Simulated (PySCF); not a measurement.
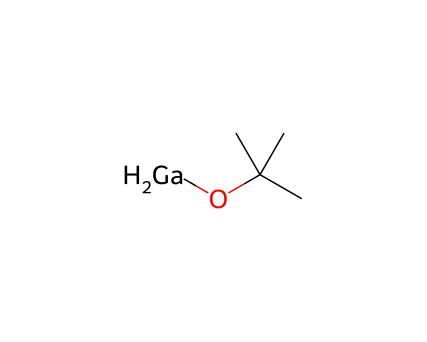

Source: calculation with PySCF.

2D structure.

Question: Give its SMILES.

Answer: CC(C)(C)[O][GaH2]

Question: Give the formula, hydrogens included.

Answer: C4H11GaO.

Run time: the PBE0-D3(BJ)/def2-SVP geometry optimisation behind this (17 atoms in its input) needed 82 s of wall time on one thread (processor not recorded).
